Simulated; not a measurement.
# Geometry relaxation of AlCu (part 1 of 2)

AlCu (Pm, 16 atoms in the cell), computed with DFT PBE, scalar-relativistic, plane waves, PAW, no spin polarisation.

The structure was built on a prototype by a generator; it need not be a known phase. It belongs to a series of runs on one base structure; here: elements placed on the hcp lattice with unlike neighbours, relaxed further on a centred mesh. Figures and captions count atoms from 1; the log counts them from 0 in places.

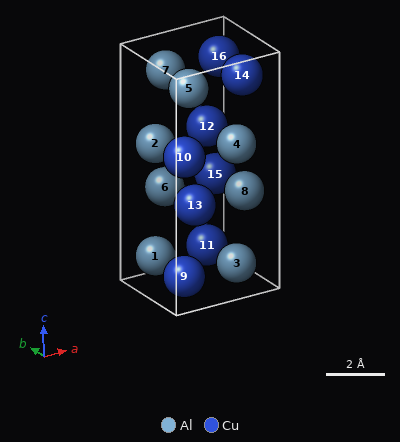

Figure 1. The starting structure (spheres-only view of the reduced cell, seen slightly off an axis; atoms are numbered from 1 in the order of the input). An atom can appear more than once, as a periodic image.

### Input file
```yaml
crystal:
  lattice:
    - [2.8874010409, -4.6032287099, -6.72602e-05]
    - [2.7483785323, 4.5229640268, 5.9053e-06]
    - [-9.81679e-05, 6.75874e-05, 8.4414932583]
  atoms:
    - { symbol: Al, position: [0.3462648082, 0.1514781761, 0.1375485094] }
    - { symbol: Al, position: [0.346268425, 0.1514788398, 0.61265762] }
    - { symbol: Al, position: [0.8474892867, 0.6661694685, 0.1232192151] }
    - { symbol: Al, position: [0.8474963206, 0.6661729512, 0.6269884096] }
    - { symbol: Al, position: [0.6591192518, 0.3047659125, 0.8751021055] }
    - { symbol: Al, position: [0.1386614558, 0.3543990631, 0.3751032715] }
    - { symbol: Al, position: [0.1691308095, 0.3462269816, 0.8751046932] }
    - { symbol: Al, position: [0.6378610587, 0.8574101342, 0.3751060295] }
    - { symbol: Cu, position: [0.8395512296, 0.1637710426, 0.1226406852] }
    - { symbol: Cu, position: [0.8395574217, 0.1637711128, 0.6275694506] }
    - { symbol: Cu, position: [0.3372763528, 0.6558107834, 0.1236471801] }
    - { symbol: Cu, position: [0.3372708238, 0.6558055955, 0.6265600433] }
    - { symbol: Cu, position: [0.6636085627, 0.3622994686, 0.3751034859] }
    - { symbol: Cu, position: [0.6721257302, 0.8157357488, 0.8751026743] }
    - { symbol: Cu, position: [0.1443186058, 0.8413428079, 0.3751044833] }
    - { symbol: Cu, position: [0.1821601624, 0.856864038, 0.8751033905] }
  symmetry: { detect: false }
basis:
  ecutwfc: 420
kpoints:
  mp_grid: { grid: [4, 4, 3] }
hamiltonian:
  xc: pbe
scf:
  occupations: { method: gaussian, width: 0.1 }
  lower_state_search: "off"
output:
  forces: true
  stress: true
  eigenvalues: true
relax:
  adjacent_minimum: "off"
  f_tol: 0.04
  max_steps: 25
  cell: { stress_tol: 0.3 }
```

Run as:
```bash
dft run input.yaml --threads 4 --pin off --max-ram 9216MiB --backend cpu --events-out ev --progress --plain --runs-dir out
```

### What the program printed
```
Engine: dft, x86_64-unknown-linux-gnu
Pseudopotentials: kind: paw
Pseudopotential: Al, paw, valence charge 3, recommended cutoff 420 eV (normal), Al.paw
Pseudopotential: Cu, paw, valence charge 19, recommended cutoff 420 eV (normal), Cu.paw
Functional definition: PBE
  parameter kappa = 0.804
  parameter beta = 0.06672455060314922
  exchange = pbe_x(kappa = kappa, mu = beta*pi^2/3)
  correlation = pbe_c(beta = beta)
Crystal: 16 atoms, lattice volume = 217.039 Å³
Basis set: ecut = 420 eV, 4229 PW (Γ), exchange–correlation on 80×72×120 points (8 copies of the dense FFT grid, shifted against one another)
Bands: 106, of which v1, the nominal top of the filled ones, is band 88 counted from 1 (87 counted from 0)
Symmetry: 1 space group operations
k-points: 26 of 48 (time reversal used)
Non-local potential: Al, projectors of the file, l = 0: 2, l = 1: 2, l = 2: 1
Non-local potential: Cu, projectors of the file, l = 0: 3, l = 1: 2, l = 2: 3, l = 3: 1
PAW form: soft (Blöchl's): semilocal exchange-correlation on the pseudo side does not see the compensation charge
PAW one-centre angular grid: Al, 110 points (default); XC on 64 Gauss nodes
PAW one-centre angular grid: Cu, 590 points (default); XC on 64 Gauss nodes
Initial density: superposition of atomic densities (neutral atoms: chi_scale 0, normalization atom), corrected by the library's trained network
Initial wavefunctions: pseudopotential atomic-orbital guess
Functional: x = pbe(κ = 0.804, μ = 0.2195149727645171), c = pbe(β = 0.06672455060314922)
SCF iter   1: F=—  HF=-57303.973496 eV  |F-HF|=—  |Δ(HF+E_count)|=         —  Δρ=2.85e-3  dr2=1.42e-2  ethr=1.77e-3  ⟨swp⟩=6.5  Hψ=10949  notcnv=0  defer=33
preconditioner: auto → Kerker (q_TF=auto, 2.635 Å⁻¹)  [metal: Δε(μ)=0.034 eV  Ē_g=7.274 eV  σ=0.100 eV  W_gap=0.19  n_scr=68 (ndim 8)  ℏωp=26.7 eV  f_vac=0.000  D(μ)=5.30/eV (n_scr^D=34)]
SCF iter   2: F=—  HF=-57303.972335 eV  |F-HF|=—  |Δ(HF+E_count)|=   1.16e-3  Δρ=1.58e-3  dr2=5.10e-3  ethr=8.09e-6  ⟨swp⟩=2.0  Hψ=3399  notcnv=0  defer=46
SCF iter   3: F=—  HF=-57303.972061 eV  |F-HF|=—  |Δ(HF+E_count)|=   2.74e-4  Δρ=1.13e-3  dr2=2.28e-3  ethr=2.90e-6  ⟨swp⟩=2.0  Hψ=4584  notcnv=0  defer=46
SCF iter   4: F=—  HF=-57303.971582 eV  |F-HF|=—  |Δ(HF+E_count)|=   4.80e-4  Δρ=1.81e-4  dr2=1.31e-4  ethr=1.30e-6  ⟨swp⟩=2.0  Hψ=4563  notcnv=0  defer=46
SCF iter   5: F=—  HF=-57303.971597 eV  |F-HF|=—  |Δ(HF+E_count)|=   1.55e-5  Δρ=8.68e-5  dr2=2.92e-5  ethr=7.47e-8  ⟨swp⟩=1.9  Hψ=2569  notcnv=0  defer=46
SCF iter   6: F=—  HF=-57303.971461 eV  |F-HF|=—  |Δ(HF+E_count)|=   1.36e-4  Δρ=6.50e-5  dr2=6.16e-6  ethr=1.66e-8  ⟨swp⟩=2.0  Hψ=3887  notcnv=0  defer=46
SCF iter   7: F=—  HF=-57303.971461 eV  |F-HF|=—  |Δ(HF+E_count)|=   1.60e-7  Δρ=1.37e-5  dr2=7.49e-7  ethr=3.50e-9  ⟨swp⟩=2.0  Hψ=3713  notcnv=0  defer=46
SCF iter   8: F=—  HF=-57303.971461 eV  |F-HF|=—  |Δ(HF+E_count)|=   1.64e-7  Δρ=1.08e-5  dr2=2.99e-7  ethr=4.25e-10  ⟨swp⟩=2.2  Hψ=4723  notcnv=0  defer=46
SCF iter   9: F=-57303.971460 eV  HF=-57303.971461 eV  |F-HF|=5.99e-8  |Δ(HF+E_count)|=   5.49e-8  Δρ=3.13e-6  dr2=3.94e-8  ethr=5.68e-11  ⟨swp⟩=7.0  Hψ=10984  notcnv=0
SCF 1 converged in 9 iterations: F = -57303.971460 eV  dr2 = 3.94e-8
  greatest PAW one-centre occupation: 1.000 electrons in one spin orbital (limit 2), on the Cu atom at site 13 (counted from 0), in its partial waves of l = 0
relax step   1: F+E_penalty+E_count = -57303.97146049 eV  Δ(F+E_penalty+E_count) = +0.000e0 eV  max|allowed force component| = 1.236e-1 eV/Å  Δτ_max = 0.0000 Å  P = +0.254 GPa  Ω = 217.039 Å³  (9 SCF iters, dr2 threshold 1.00e-7 eV, accepted)
Crystal: 16 atoms, lattice volume = 216.202 Å³
Basis set: ecut = 420 eV, 4187 PW (Γ), exchange–correlation on 80×72×120 points (8 copies of the dense FFT grid, shifted against one another)
Initial density: handed on by an earlier stage of this run
Initial wavefunctions: those handed on with the density
iter 1 solved again at ethr=2.09e-5 eV; its pass at ethr=3.10e-3 eV (dr2=3.69e-2 eV) is discarded
SCF iter   1: F=—  HF=-57304.184218 eV  |F-HF|=—  |Δ(HF+E_count)|=         —  Δρ=4.30e-3  dr2=3.70e-2  ethr=2.09e-5  ⟨swp⟩=2.2  Hψ=14545  notcnv=0
preconditioner: auto → Kerker (q_TF=auto, 2.636 Å⁻¹)  [metal: Δε(μ)=0.024 eV  Ē_g=7.277 eV  σ=0.100 eV  W_gap=0.13  n_scr=68 (ndim 8)  ℏωp=26.7 eV  f_vac=0.000  D(μ)=4.59/eV (n_scr^D=22)]
SCF iter   2: F=—  HF=-57304.176212 eV  |F-HF|=—  |Δ(HF+E_count)|=   8.01e-3  Δρ=2.37e-3  dr2=1.30e-2  ethr=2.09e-5  ⟨swp⟩=1.0  Hψ=2756  notcnv=0
SCF iter   3: F=—  HF=-57304.172747 eV  |F-HF|=—  |Δ(HF+E_count)|=   3.47e-3  Δρ=1.19e-3  dr2=2.36e-3  ethr=7.37e-6  ⟨swp⟩=2.0  Hψ=4099  notcnv=0
SCF iter   4: F=—  HF=-57304.172179 eV  |F-HF|=—  |Δ(HF+E_count)|=   5.68e-4  Δρ=2.99e-4  dr2=1.40e-4  ethr=1.34e-6  ⟨swp⟩=2.0  Hψ=4054  notcnv=0
SCF iter   5: F=—  HF=-57304.172051 eV  |F-HF|=—  |Δ(HF+E_count)|=   1.28e-4  Δρ=5.16e-5  dr2=7.94e-6  ethr=7.94e-8  ⟨swp⟩=2.4  Hψ=4217  notcnv=0
SCF iter   6: F=—  HF=-57304.172051 eV  |F-HF|=—  |Δ(HF+E_count)|=   1.82e-7  Δρ=2.63e-5  dr2=2.11e-6  ethr=9.09e-10  ⟨swp⟩=7.1  Hψ=12821  notcnv=0
SCF iter   7: F=-57304.172049 eV  HF=-57304.172051 eV  |F-HF|=1.75e-6  |Δ(HF+E_count)|=   1.10e-7  Δρ=2.98e-5  dr2=1.23e-6  ethr=9.09e-10  ⟨swp⟩=5.0  Hψ=10469  notcnv=0
SCF 2 converged in 7 iterations: F = -57304.172049 eV  dr2 = 1.23e-6
relax step   2: F+E_penalty+E_count = -57304.17204897 eV  Δ(F+E_penalty+E_count) = -2.006e-1 eV  max|allowed force component| = 1.348e-1 eV/Å  Δτ_max = 0.0238 Å  P = +0.400 GPa  Ω = 216.202 Å³  energy of the carried Pulay correction = +4.128e-4 eV  (7 SCF iters, dr2 threshold 1.60e-6 eV, accepted)
Crystal: 16 atoms, lattice volume = 215.773 Å³
Basis set: ecut = 420 eV, 4215 PW (Γ), exchange–correlation on 80×72×120 points (8 copies of the dense FFT grid, shifted against one another)
iter 1 solved again at ethr=5.94e-5 eV; its pass at ethr=3.10e-3 eV (dr2=1.05e-1 eV) is discarded
SCF iter   1: F=—  HF=-57304.224650 eV  |F-HF|=—  |Δ(HF+E_count)|=         —  Δρ=7.09e-3  dr2=1.05e-1  ethr=5.94e-5  ⟨swp⟩=2.6  Hψ=17447  notcnv=0
preconditioner: auto → Kerker (q_TF=auto, 2.637 Å⁻¹)  [metal: Δε(μ)=0.019 eV  Ē_g=7.268 eV  σ=0.100 eV  W_gap=0.11  n_scr=66 (ndim 8)  ℏωp=26.8 eV  f_vac=0.000  D(μ)=3.54/eV (n_scr^D=22)]
SCF iter   2: F=—  HF=-57304.201687 eV  |F-HF|=—  |Δ(HF+E_count)|=   2.30e-2  Δρ=4.22e-3  dr2=4.36e-2  ethr=5.94e-5  ⟨swp⟩=1.0  Hψ=2756  notcnv=0
SCF iter   3: F=—  HF=-57304.190436 eV  |F-HF|=—  |Δ(HF+E_count)|=   1.13e-2  Δρ=1.26e-3  dr2=2.38e-3  ethr=2.48e-5  ⟨swp⟩=2.0  Hψ=4798  notcnv=0
SCF iter   4: F=—  HF=-57304.189823 eV  |F-HF|=—  |Δ(HF+E_count)|=   6.13e-4  Δρ=5.73e-4  dr2=4.73e-4  ethr=1.35e-6  ⟨swp⟩=2.0  Hψ=5011  notcnv=0
SCF iter   5: F=—  HF=-57304.189780 eV  |F-HF|=—  |Δ(HF+E_count)|=   4.28e-5  Δρ=1.36e-4  dr2=5.26e-5  ethr=2.69e-7  ⟨swp⟩=2.0  Hψ=3988  notcnv=0
SCF iter   6: F=—  HF=-57304.189769 eV  |F-HF|=—  |Δ(HF+E_count)|=   1.08e-5  Δρ=5.81e-5  dr2=7.95e-6  ethr=2.99e-8  ⟨swp⟩=2.3  Hψ=4201  notcnv=0
SCF iter   7: F=—  HF=-57304.189768 eV  |F-HF|=—  |Δ(HF+E_count)|=   1.04e-6  Δρ=3.75e-5  dr2=1.97e-6  ethr=9.09e-10  ⟨swp⟩=7.9  Hψ=13817  notcnv=0
SCF iter   8: F=-57304.189767 eV  HF=-57304.189768 eV  |F-HF|=1.77e-7  |Δ(HF+E_count)|=   4.66e-7  Δρ=8.14e-6  dr2=1.56e-7  ethr=9.09e-10  ⟨swp⟩=6.0  Hψ=11608  notcnv=0
SCF 3 converged in 8 iterations: F = -57304.189767 eV  dr2 = 1.56e-7
relax step   3: F+E_penalty+E_count = -57304.18976745 eV  Δ(F+E_penalty+E_count) = -1.772e-2 eV  max|allowed force component| = 2.224e-1 eV/Å  Δτ_max = 0.0631 Å  P = +0.438 GPa  Ω = 215.773 Å³  energy of the carried Pulay correction = +6.251e-4 eV  (8 SCF iters, dr2 threshold 1.60e-6 eV, accepted)
Crystal: 16 atoms, lattice volume = 217.552 Å³
Basis set: ecut = 420 eV, 4235 PW (Γ), exchange–correlation on 80×72×120 points (8 copies of the dense FFT grid, shifted against one another)
iter 1 solved again at ethr=2.60e-5 eV; its pass at ethr=3.10e-3 eV (dr2=4.58e-2 eV) is discarded
SCF iter   1: F=—  HF=-57304.255227 eV  |F-HF|=—  |Δ(HF+E_count)|=         —  Δρ=4.43e-3  dr2=4.62e-2  ethr=2.60e-5  ⟨swp⟩=2.3  Hψ=14517  notcnv=0
preconditioner: auto → Kerker (q_TF=auto, 2.634 Å⁻¹)  [metal: Δε(μ)=0.008 eV  Ē_g=7.278 eV  σ=0.100 eV  W_gap=0.05  n_scr=66 (ndim 8)  ℏωp=26.6 eV  f_vac=0.000  D(μ)=3.90/eV (n_scr^D=22)]
SCF iter   2: F=—  HF=-57304.248130 eV  |F-HF|=—  |Δ(HF+E_count)|=   7.10e-3  Δρ=1.79e-3  dr2=1.15e-2  ethr=2.60e-5  ⟨swp⟩=2.0  Hψ=3967  notcnv=0
SCF iter   3: F=—  HF=-57304.245525 eV  |F-HF|=—  |Δ(HF+E_count)|=   2.60e-3  Δρ=1.26e-3  dr2=4.40e-3  ethr=6.56e-6  ⟨swp⟩=2.1  Hψ=3898  notcnv=0
SCF iter   4: F=—  HF=-57304.244656 eV  |F-HF|=—  |Δ(HF+E_count)|=   8.69e-4  Δρ=2.97e-4  dr2=1.69e-4  ethr=2.50e-6  ⟨swp⟩=2.2  Hψ=3991  notcnv=0
SCF iter   5: F=—  HF=-57304.244632 eV  |F-HF|=—  |Δ(HF+E_count)|=   2.48e-5  Δρ=4.61e-5  dr2=5.19e-6  ethr=9.62e-8  ⟨swp⟩=2.0  Hψ=4149  notcnv=0
SCF iter   6: F=—  HF=-57304.244633 eV  |F-HF|=—  |Δ(HF+E_count)|=   1.93e-6  Δρ=3.39e-5  dr2=2.29e-6  ethr=9.09e-10  ⟨swp⟩=8.7  Hψ=14150  notcnv=0
SCF iter   7: F=-57304.244632 eV  HF=-57304.244633 eV  |F-HF|=1.07e-6  |Δ(HF+E_count)|=   1.11e-7  Δρ=2.42e-5  dr2=8.21e-7  ethr=9.09e-10  ⟨swp⟩=6.0  Hψ=11500  notcnv=0
SCF 4 converged in 7 iterations: F = -57304.244632 eV  dr2 = 8.21e-7
relax step   4: F+E_penalty+E_count = -57304.24463232 eV  Δ(F+E_penalty+E_count) = -5.486e-2 eV  max|allowed force component| = 4.217e-2 eV/Å  Δτ_max = 0.0322 Å  P = -0.634 GPa  Ω = 217.552 Å³  energy of the carried Pulay correction = -2.521e-4 eV  (7 SCF iters, dr2 threshold 1.60e-6 eV, accepted)
Crystal: 16 atoms, lattice volume = 216.261 Å³
Basis set: ecut = 420 eV, 4199 PW (Γ), exchange–correlation on 80×72×120 points (8 copies of the dense FFT grid, shifted against one another)
iter 1 solved again at ethr=6.76e-6 eV; its pass at ethr=3.10e-3 eV (dr2=1.19e-2 eV) is discarded
SCF iter   1: F=—  HF=-57304.252352 eV  |F-HF|=—  |Δ(HF+E_count)|=         —  Δρ=2.60e-3  dr2=1.23e-2  ethr=6.76e-6  ⟨swp⟩=2.0  Hψ=12095  notcnv=0
preconditioner: auto → Kerker (q_TF=auto, 2.636 Å⁻¹)  [metal: Δε(μ)=0.005 eV  Ē_g=7.261 eV  σ=0.100 eV  W_gap=0.03  n_scr=66 (ndim 8)  ℏωp=26.7 eV  f_vac=0.000  D(μ)=3.59/eV (n_scr^D=22)]
SCF iter   2: F=—  HF=-57304.250365 eV  |F-HF|=—  |Δ(HF+E_count)|=   1.99e-3  Δρ=7.25e-4  dr2=1.49e-3  ethr=6.76e-6  ⟨swp⟩=2.7  Hψ=4111  notcnv=0
SCF iter   3: F=—  HF=-57304.249922 eV  |F-HF|=—  |Δ(HF+E_count)|=   4.43e-4  Δρ=4.70e-4  dr2=6.74e-4  ethr=8.44e-7  ⟨swp⟩=2.2  Hψ=3977  notcnv=0
SCF iter   4: F=—  HF=-57304.249803 eV  |F-HF|=—  |Δ(HF+E_count)|=   1.19e-4  Δρ=1.17e-4  dr2=3.34e-5  ethr=3.83e-7  ⟨swp⟩=2.2  Hψ=3968  notcnv=0
SCF iter   5: F=—  HF=-57304.249805 eV  |F-HF|=—  |Δ(HF+E_count)|=   1.22e-6  Δρ=2.45e-5  dr2=1.68e-6  ethr=1.90e-8  ⟨swp⟩=2.0  Hψ=4135  notcnv=0
SCF iter   6: F=-57304.249803 eV  HF=-57304.249805 eV  |F-HF|=1.69e-6  |Δ(HF+E_count)|=   2.72e-7  Δρ=2.65e-5  dr2=1.28e-6  ethr=9.09e-10  ⟨swp⟩=7.6  Hψ=12421  notcnv=0
SCF 5 converged in 6 iterations: F = -57304.249803 eV  dr2 = 1.28e-6
relax step   5: F+E_penalty+E_count = -57304.24980309 eV  Δ(F+E_penalty+E_count) = -5.171e-3 eV  max|allowed force component| = 1.411e-2 eV/Å  Δτ_max = 0.0116 Å  P = +0.028 GPa  Ω = 216.261 Å³  energy of the carried Pulay correction = +3.837e-4 eV  (6 SCF iters, dr2 threshold 1.60e-6 eV, accepted)
Basis set: ecut = 420 eV, 4199 PW (Γ), exchange–correlation on 72×72×120 points (8 copies of the dense FFT grid, shifted against one another)
Initial wavefunctions: pseudopotential atomic-orbital guess (no wavefunctions were taken with the density)
iter 1 solved again at ethr=2.03e-7 eV; its pass at ethr=3.10e-3 eV (dr2=3.57e-4 eV) is discarded
SCF iter   1: F=—  HF=-57304.248597 eV  |F-HF|=—  |Δ(HF+E_count)|=         —  Δρ=5.98e-4  dr2=1.90e-5  ethr=2.03e-7  ⟨swp⟩=3.0  Hψ=17120  notcnv=0
preconditioner: auto → Kerker (q_TF=auto, 2.636 Å⁻¹)  [metal: Δε(μ)=0.037 eV  Ē_g=7.276 eV  σ=0.100 eV  W_gap=0.20  n_scr=66 (ndim 8)  ℏωp=26.7 eV  f_vac=0.000  D(μ)=3.63/eV (n_scr^D=22)]
SCF iter   2: F=—  HF=-57304.249693 eV  |F-HF|=—  |Δ(HF+E_count)|=   1.10e-3  Δρ=3.08e-4  dr2=7.94e-6  ethr=1.08e-8  ⟨swp⟩=2.4  Hψ=4585  notcnv=0
SCF iter   3: F=—  HF=-57304.250224 eV  |F-HF|=—  |Δ(HF+E_count)|=   5.31e-4  Δρ=4.96e-5  dr2=1.18e-6  ethr=4.51e-9  ⟨swp⟩=2.1  Hψ=3779  notcnv=0
SCF iter   4: F=—  HF=-57304.250230 eV  |F-HF|=—  |Δ(HF+E_count)|=   6.58e-6  Δρ=4.09e-6  dr2=3.31e-8  ethr=6.71e-10  ⟨swp⟩=2.0  Hψ=5046  notcnv=0
SCF iter   5: F=—  HF=-57304.250230 eV  |F-HF|=—  |Δ(HF+E_count)|=   3.99e-8  Δρ=3.07e-6  dr2=1.03e-8  ethr=1.88e-11  ⟨swp⟩=2.0  Hψ=4047  notcnv=0
SCF iter   6: F=-57304.250230 eV  HF=-57304.250230 eV  |F-HF|=1.75e-9  |Δ(HF+E_count)|=   3.07e-8  Δρ=7.51e-7  dr2=1.39e-9  ethr=3.27e-12  ⟨swp⟩=3.8  Hψ=7977  notcnv=0
SCF 6 converged in 6 iterations: F = -57304.250230 eV  dr2 = 1.39e-9
relax step   6: F+E_penalty+E_count = -57304.25023025 eV  Δ(F+E_penalty+E_count) = -4.272e-4 eV  max|allowed force component| = 1.435e-2 eV/Å  Δτ_max = 0.0000 Å  P = +0.038 GPa  Ω = 216.261 Å³  stress off target by 1.15e-1 GPa  SCF on the basis re-selected at this cell (its energy is not comparable with the rows above)  (6 SCF iters)
```

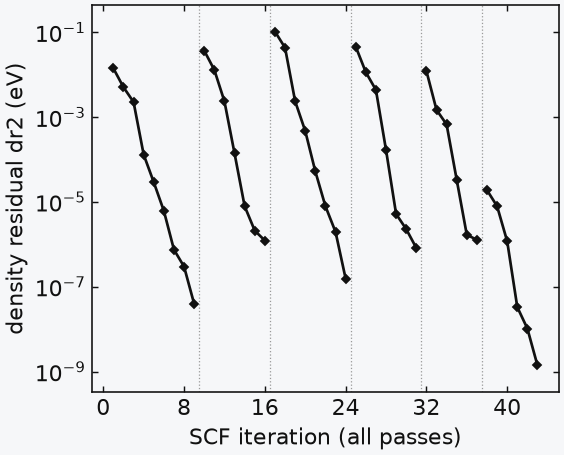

Figure 2. Convergence of the self-consistent field: density residual dr2 against the SCF iteration. The dotted lines part the SCF passes of the relaxation: geometry steps, rejected trials and re-solves on a re-selected basis. The 6 passes take 6 to 9 iterations each, 43 in all.

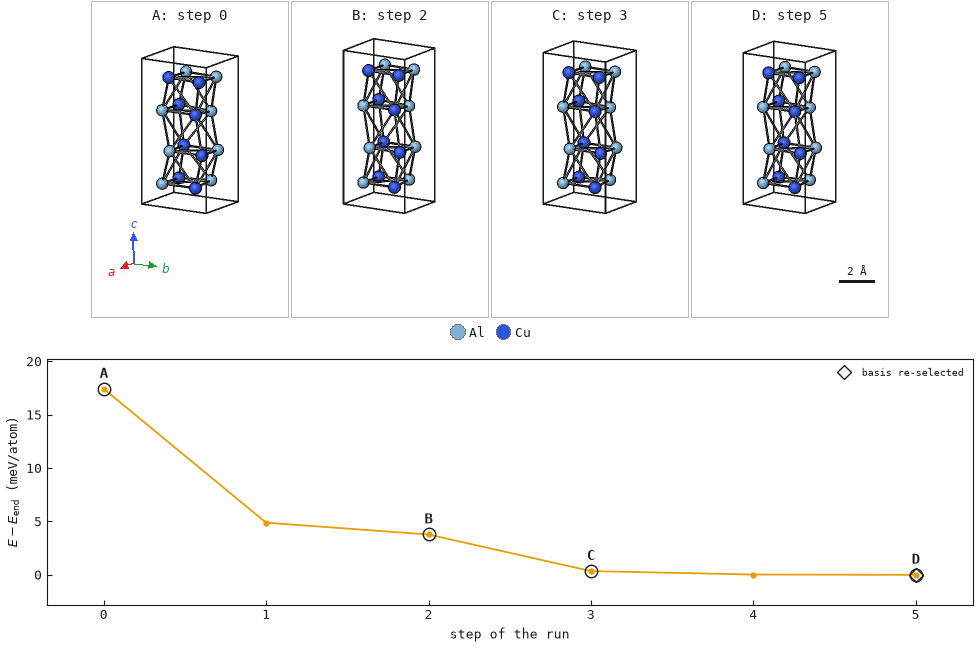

Figure 3. Frames of the relaxation (ball-and-stick view of the reduced cell, seen slightly off an axis) above the curves, on which the letters mark them (the first geometry is step 0 here and step 1 in the log).

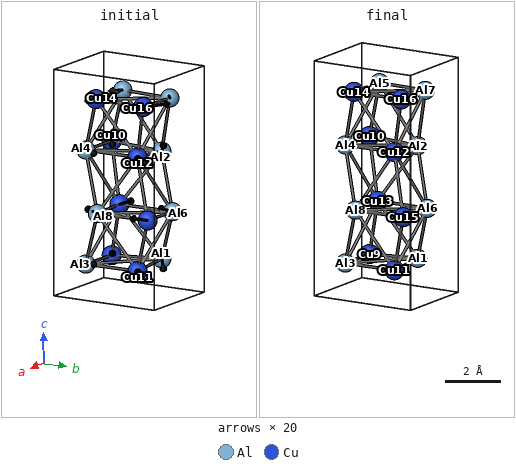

Figure 4. Before (left) and after (right) the relaxation, at one scale (ball-and-stick view of the reduced cell, seen slightly off an axis). The black arrows give the displacements (without the part carried along by the change of the cell), magnified 20 times. Over 4 geometry steps the energy falls by 17.4 meV per atom. Largest force component: 0.12 eV/Å at the start, 0.014 eV/Å at the end. Pressure: 0.25 GPa at the start and 0.04 GPa at the end. Al8 moves most relative to the cell: 0.074 Å. Largest moves by element: Al 0.074 Å, Cu 0.070 Å. The drawn cell changes as follows: a 5.293 → 5.267 Å (−0.5 %), b 5.434 → 5.345 Å (−1.6 %), c 8.441 → 8.758 Å (+3.7 %), γ 63.4° → 61.3°; the volume changes by −0.4 %. Distances before and after: Al5–Cu16 3.029 → 2.816 Å, Cu13–Cu15 2.931 → 2.750 Å, Al7–Cu14 2.895 → 2.746 Å, Al1–Al3 2.864 → 2.731 Å. The space group stays Pm (No. 6). A last SCF at the same geometry on a re-selected plane-wave basis shifts the energy by next to nothing (0.0 meV per atom). (Atoms are counted from 1 in the order of the input.)

```
basis re-selected at this cell: Δ(F+E_penalty+E_count) = -4.272e-4 eV, ΔP = +0.009 GPa vs the last step (what re-selecting the basis moved, of the pressure what is left beyond the Pulay correction that the steps carried, after the strain that the cell walked since its last selection, with what the two solves' SCF thresholds leave and, on support functions, any second-order correction that the steps lacked; it is no measure of the basis error at this ecutwfc). The dense FFT grid was sized anew with the basis: this SCF ran on 36×36×60 points, the steps before it on 40×36×60, so part of this shift can come from that change (see relax.cell in the input reference). This SCF's stress stands 1.15e-1 GPa from its target on what of the cell is left free (relax.cell.stress_tol is 3.00e-1 GPa) and its largest allowed force component is 1.43e-2 eV/Å (relax.f_tol is 4.00e-2 eV/Å): within both
SCF converged after 6 iterations
Free energy (F): -57304.250230 eV
Harris-Foulkes:  -57304.250230 eV  (|F-HF|=1.75e-9)
Internal energy: -57304.232094 eV  (E = F + TS)
E sigma→0 (E₀):  -57304.241162 eV
Entropy (-TS):   -0.018137 eV (-1.134 meV/atom)
Fermi energy:    12.839312 eV
```

Time and hardware: the PBE cell relaxation behind this (16 atoms in its input) needed 3.7 min (wall time) on 4 threads of Intel Xeon at 2.5 GHz (Skylake/Cascade Lake), with a peak memory of 1.1 GiB. The host was shared, and the program was a development build.
